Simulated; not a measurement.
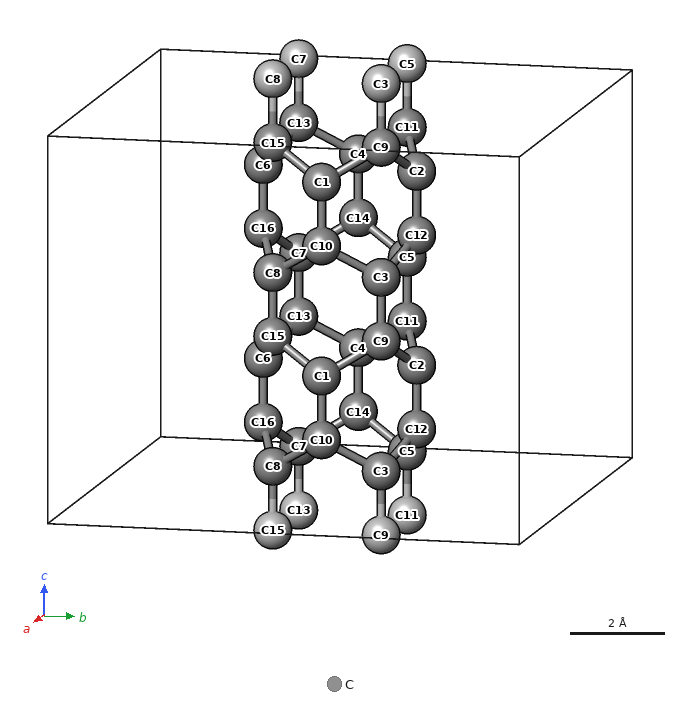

Figure 1. The structure (ball-and-stick view of the 2 repeat of the cell, with the vacuum cut short, seen slightly off an axis; neighbours outside the cell are drawn fainter; atoms are numbered from 1 in the order of the input). Near neighbours in the crystal (not all of them lie inside the picture): C has 3 C at 1.39 to 1.48 Å.

Single-point calculation, with input and output: C

System: C (16 atoms in the cell).
Method: DFT, r2SCAN, plane waves, PAW, no spin polarisation.

Figures and captions count atoms from 1; the log counts them from 0 in places.

### What the program printed
```
Engine: dft, aarch64-unknown-linux-gnu
Pseudopotentials: kind: paw
Pseudopotential: C, paw, valence charge 4, recommended cutoff 500 eV (meta_gga), C.paw
Functional definition: r2SCAN
  parameter k0 = 0.174
  parameter k1 = 0.065
  parameter a1 = 4.9479
  exchange = r2scan_x(k0 = k0, k1 = k1, a1 = a1)
  correlation = r2scan_c
Crystal: 16 atoms, lattice volume = 582.007 Å³
Basis set: ecut = 500 eV, 14771 PW (Γ), exchange–correlation on 360×360×128 points (64 copies of the dense FFT grid, shifted against one another)
Bands: 48, of which v1, the nominal top of the filled ones, is band 32 counted from 1 (31 counted from 0)
Symmetry: 8 space group operations
Space group: Pmmm (ITA 47), of the structure as read, at distance tolerance 8.3e-5 Å
k-points: 10 of 18
Non-local potential: C, projectors of the file, l = 0: 2, l = 1: 2, l = 2: 1
PAW form: soft (Blöchl's): semilocal exchange-correlation on the pseudo side does not see the compensation charge
PAW frozen core: C, regenerated for the run's functional (the file was generated under x = pbe(κ = 0.804, μ = 0.2195149727645171), c = pbe(β = 0.06672455060314922))
PAW one-centre angular grid: C, 302 points (default); XC on 239 of its mesh's 2573 points in the sphere
Initial density: superposition of atomic densities (neutral atoms: chi_scale 0, normalization atom), corrected by the library's trained network
Initial wavefunctions: pseudopotential atomic-orbital guess
Functional: x = r2scan, c = r2scan; τ floored in thin density (d = 2e-4 eV/Å³)
SCF iter   1: F=—  HF=-4013.538291 eV  |F-HF|=—  |Δ(HF+E_count)|=         —  Δρ=7.18e-3  dr2=2.01e-1  dr2_τ=2.88e0  ethr=1.77e-3  ⟨swp⟩=12.9  Hψ=3405  notcnv=0  defer=58
preconditioner: auto → LDOS  [insulator: Δε(μ)=0.166 eV  Ē_g=14.011 eV  σ=0.050 eV  W_gap=0.75  n_scr=62 (ndim 8)  ℏωp=12.3 eV  f_vac=0.713  D(μ)=4.00/eV (n_scr^D=12)  ε∞_Penn≈1.8  β→1.0]
SCF iter   2: F=—  HF=-4013.867176 eV  |F-HF|=—  |Δ(HF+E_count)|=   3.29e-1  Δρ=1.75e-3  dr2=7.86e-3  dr2_τ=1.45e-3  ethr=3.15e-4  ⟨swp⟩=2.8  Hψ=982  notcnv=0  defer=98
SCF iter   3: F=—  HF=-4013.883771 eV  |F-HF|=—  |Δ(HF+E_count)|=   1.66e-2  Δρ=4.10e-4  dr2=2.03e-3  dr2_τ=4.40e-5  ethr=1.23e-5  ⟨swp⟩=2.2  Hψ=727  notcnv=0  defer=18
automatic band count: iteration 3 solves 40 bands in place of 48: the levels show a gap, and the empty bands left out lie too high to hold charge; the band table lists the bands solved (type scf.n_extra_bands for more)
SCF iter   4: F=—  HF=-4013.884041 eV  |F-HF|=—  |Δ(HF+E_count)|=   2.70e-4  Δρ=1.64e-4  dr2=1.53e-4  dr2_τ=9.16e-6  ethr=3.18e-6  ⟨swp⟩=2.0  Hψ=626  notcnv=0  defer=18
SCF iter   5: F=—  HF=-4013.884141 eV  |F-HF|=—  |Δ(HF+E_count)|=   1.00e-4  Δρ=3.48e-5  dr2=9.33e-6  dr2_τ=3.22e-7  ethr=2.40e-7  ⟨swp⟩=2.0  Hψ=683  notcnv=0  defer=18
SCF iter   6: F=—  HF=-4013.884199 eV  |F-HF|=—  |Δ(HF+E_count)|=   5.76e-5  Δρ=6.16e-6  dr2=2.01e-7  dr2_τ=1.61e-8  ethr=1.46e-8  ⟨swp⟩=2.0  Hψ=716  notcnv=0  defer=18
SCF iter   7: F=-4013.884199 eV  HF=-4013.884199 eV  |F-HF|=5.65e-10  |Δ(HF+E_count)|=   3.48e-8  Δρ=8.77e-7  dr2=4.89e-9  dr2_τ=2.74e-10  ethr=1.56e-10  ⟨swp⟩=12.6  Hψ=2135  notcnv=0
SCF 1 converged in 7 iterations: F = -4013.884199 eV  dr2 = 4.89e-9
  greatest PAW one-centre occupation: 0.678 electrons in one spin orbital (limit 2), on the C atom at site 15 (counted from 0), in its partial waves of l = 0
```

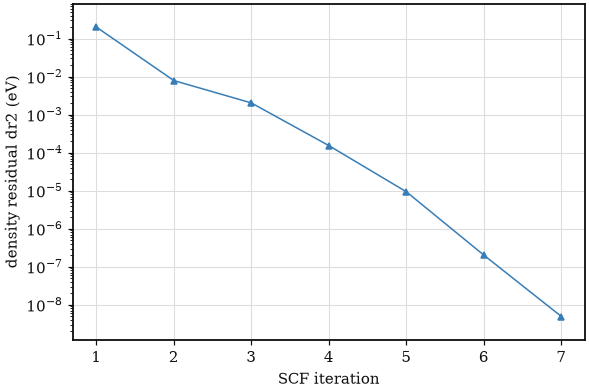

Figure 2. Convergence of the self-consistent field: density residual dr2 against the SCF iteration. The residual falls at every step.

```
SCF converged after 7 iterations
Free energy (F): -4013.884199 eV
Harris-Foulkes:  -4013.884199 eV  (|F-HF|=5.65e-10)
Internal energy: -4013.879205 eV  (E = F + TS)
E sigma→0 (E₀):  -4013.881702 eV
Entropy (-TS):   -0.004993 eV (-0.312 meV/atom)
Fermi energy:    -2.971883 eV
--- Per-component energies (eV) ---
  E_band       = -731.674906
  E_kinetic    = 1437.394132
  E_local      = -16629.879940  (includes V_loc(G=0)·N_el)
  E_nonlocal   = 427.992266
  E_hartree    = 7557.756976
  E_xc         = -747.852613
  E_vxc        = -1036.931226  (∫ρ·V_xc dr)
  E_paw        = -1611.536060  (= ΣΔE_a)
  E_vpaw       = -104.919088  (= ΣTr[D̂ρ^β])
  E_aug_tail   = 0.000073  (compensation charges beyond the density's cutoff)
  E_vtau       = 59.148274  (kinetic-family band-sum trace: ∫τ·v_τ [+ j·A + Jᵃ·Aᵃ] dr)
  E_ewald      = 5552.642340
  E_core_change = -0.396380  (= ΣΔE_core)
  E_smearing   = -0.004993  (= −TS)
  E_closure    = -0.000000  (closes the sum)
  Σ components = -4013.884199   (vs F -4013.884199, Δ=0.00e0)
--- Forces (eV/Å), atoms counted from 1 ---
  atom   1  C     -0.12454944    -0.00000000    -0.14258101
  atom   2  C     -0.00000000    -0.12449541    -0.14211592
  atom   3  C     -0.08788134    -0.08834552    -0.14194391
  atom   4  C      0.12454944    -0.00000000    -0.14258101
  atom   5  C      0.08788134    -0.08834552    -0.14194391
  atom   6  C     -0.00000000     0.12449541    -0.14211592
  atom   7  C      0.08788134     0.08834552    -0.14194391
  atom   8  C     -0.08788134     0.08834552    -0.14194391
  atom   9  C     -0.08788134    -0.08834552     0.14194391
  atom  10  C     -0.12454944     0.00000000     0.14258101
  atom  11  C      0.08788134    -0.08834552     0.14194391
  atom  12  C      0.00000000    -0.12449541     0.14211592
  atom  13  C      0.08788134     0.08834552     0.14194391
  atom  14  C      0.12454944    -0.00000000     0.14258101
  atom  15  C     -0.08788134     0.08834552     0.14194391
  atom  16  C      0.00000000     0.12449541     0.14211592
  max |Σ_I F_I| component: 8.33e-17 eV/Å
--- Stress (GPa, compression-positive) ---
       -0.463574       0.000000       0.000000
        0.000000      -0.464326      -0.000000
        0.000000      -0.000000      -1.511517
  P = ⅓ Tr σ = -0.8131 GPa (-8.131 kbar)
--- Band table (eV; the first three rows and the last of 10) ---
  k-point 0: bands = ["-23.3684", "-21.4612", "-21.4611", "-17.7816", "-17.7815", "-17.6277", "-16.4789", "-15.7878", "-15.7878", "-15.5559", "-15.5558", "-12.0980", "-12.0978", "-11.8752", "-11.8748", "-11.1353", "-11.1353", "-10.8080", "-9.1510", "-9.1504", "-9.1484", "-7.7835", "-7.7827", "-6.3232", "-6.3228", "-5.3539", "-4.7574", "-4.6017", "-4.1724", "-3.6974", "-3.6964", "-2.2473", "-2.2461", "-1.9427", "-1.9426", "1.7751", "2.1773", "2.1777", "2.3698", "3.3579"]
  k-point 1: bands = ["-23.3482", "-21.4418", "-21.4417", "-17.9145", "-17.7657", "-17.7657", "-16.2344", "-16.2343", "-16.1671", "-15.1126", "-15.1125", "-12.3317", "-12.3316", "-11.8295", "-11.8290", "-10.8948", "-10.8948", "-10.7924", "-9.2020", "-9.2014", "-9.1268", "-7.7995", "-7.7987", "-6.2892", "-6.2888", "-5.4172", "-4.8774", "-4.8188", "-3.9172", "-3.6865", "-3.6855", "-2.5597", "-2.5590", "-1.6447", "-1.6442", "1.7247", "2.1313", "2.1335", "2.3958", "3.3908"]
  k-point 2: bands = ["-23.2876", "-21.3835", "-21.3834", "-18.4374", "-17.7186", "-17.7186", "-16.7715", "-16.7715", "-15.5702", "-14.5879", "-14.5878", "-12.7659", "-12.7658", "-11.6901", "-11.6897", "-10.7468", "-10.4420", "-10.4419", "-9.3543", "-9.3536", "-9.0622", "-7.8258", "-7.8251", "-6.2123", "-6.2120", "-5.6024", "-5.3075", "-4.9943", "-3.6546", "-3.6537", "-3.5444", "-2.9960", "-2.9955", "-1.2489", "-1.2483", "1.5762", "2.0043", "2.0096", "2.4734", "3.4844"]
  k-point 9: bands = ["-21.7475", "-21.7475", "-19.9096", "-19.9095", "-19.9094", "-19.9094", "-17.0034", "-17.0033", "-15.0193", "-15.0193", "-11.7559", "-11.7555", "-11.7555", "-11.7549", "-10.9572", "-10.9571", "-8.6702", "-8.6697", "-8.6695", "-8.6693", "-8.1531", "-8.1529", "-7.7933", "-7.7931", "-7.4840", "-7.4839", "-5.7759", "-5.7758", "-5.7754", "-5.7753", "-3.2753", "-3.2750", "-0.9606", "-0.9601", "0.8912", "0.8973", "1.4482", "1.4494", "1.4506", "1.4512"]
```

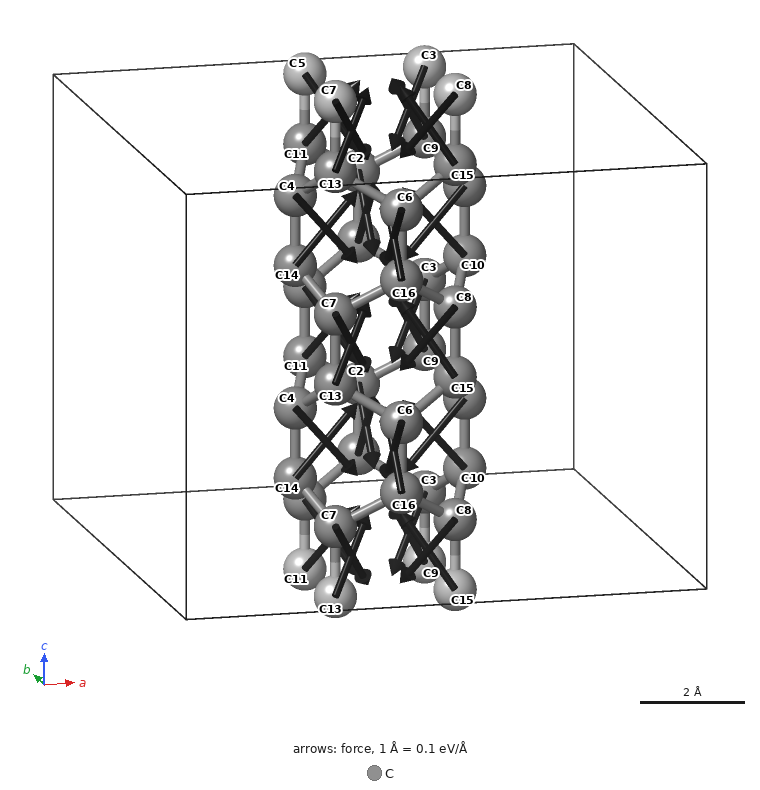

Figure 3. Forces on the atoms as black arrows (ball-and-stick view of the 2 repeat of the cell, with the vacuum cut short, seen slightly off an axis; neighbours outside the cell are drawn fainter; atoms are numbered from 1 in the order of the input). The largest act on all 16 C atoms (0.19 eV/Å). The geometry is not a stationary point of this energy.

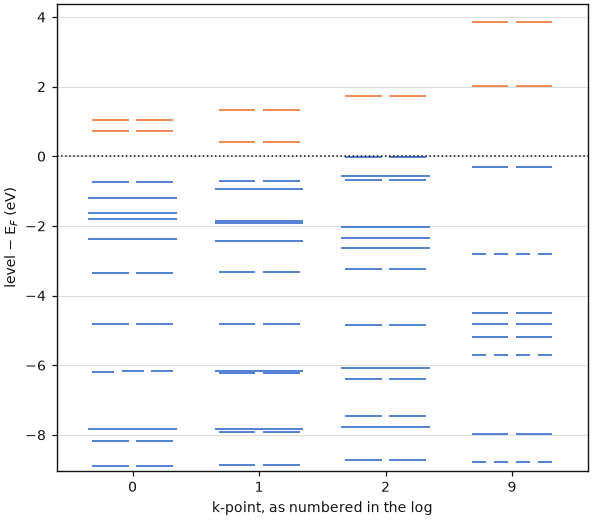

Figure 4. Kohn–Sham levels near the Fermi level (dotted) at the few k-points that the log prints; levels within 0.02 eV of each other stand side by side. The system is metallic on the full mesh.

The run was set up as follows.

### The input
```yaml
crystal:
  lattice:
    - [11.6, 0.0, 0.0]
    - [0.0, 11.9, 0.0]
    - [0.0, 0.0, 4.2162192646]
  atoms:
    - { symbol: C, position: [0.645391532, 0.5, 0.6645438991] }
    - { symbol: C, position: [0.5, 0.6416934832, 0.6645474435] }
    - { symbol: C, position: [0.6028003529, 0.6002020738, 0.1645411579] }
    - { symbol: C, position: [0.354608468, 0.5, 0.6645438991] }
    - { symbol: C, position: [0.3971996471, 0.6002020738, 0.1645411579] }
    - { symbol: C, position: [0.5, 0.3583065168, 0.6645474435] }
    - { symbol: C, position: [0.3971996471, 0.3997979262, 0.1645411579] }
    - { symbol: C, position: [0.6028003529, 0.3997979262, 0.1645411579] }
    - { symbol: C, position: [0.6028003529, 0.6002020738, 0.8354588421] }
    - { symbol: C, position: [0.645391532, 0.5, 0.3354561009] }
    - { symbol: C, position: [0.3971996471, 0.6002020738, 0.8354588421] }
    - { symbol: C, position: [0.5, 0.6416934832, 0.3354525565] }
    - { symbol: C, position: [0.3971996471, 0.3997979262, 0.8354588421] }
    - { symbol: C, position: [0.354608468, 0.5, 0.3354561009] }
    - { symbol: C, position: [0.6028003529, 0.3997979262, 0.8354588421] }
    - { symbol: C, position: [0.5, 0.3583065168, 0.3354525565] }
kpoints:
  mp_grid: { grid: [1, 1, 18] }
hamiltonian:
  xc: r2scan
scf:
  occupations: { method: gaussian, width: 0.05 }
output:
  forces: true
  eigenvalues: true
  stress: true
```

Command:
```bash
dft run input.yaml --threads 4 --pin off --max-ram 11264MiB --backend cpu --events-out ev --progress --plain --runs-dir out
```

### Results in brief

- outcome: converged
- electrons treated: 64
- free energy: −4013.8842 eV
- Fermi energy: −2.972 eV
- gap on the k-point mesh: none (metallic)
- largest force (length of the vector): 0.189 eV/Å
- hardware: 4 threads of Arm Neoverse V2, 24 GiB of memory available, shared host
- wall time: 11 s (CPU time 42 s)
- peak memory: 2.1 GiB

### Notes

Settings chosen away from the usual ones: hamiltonian.xc set to r2scan (from pbe); basis.ecutwfc removed.
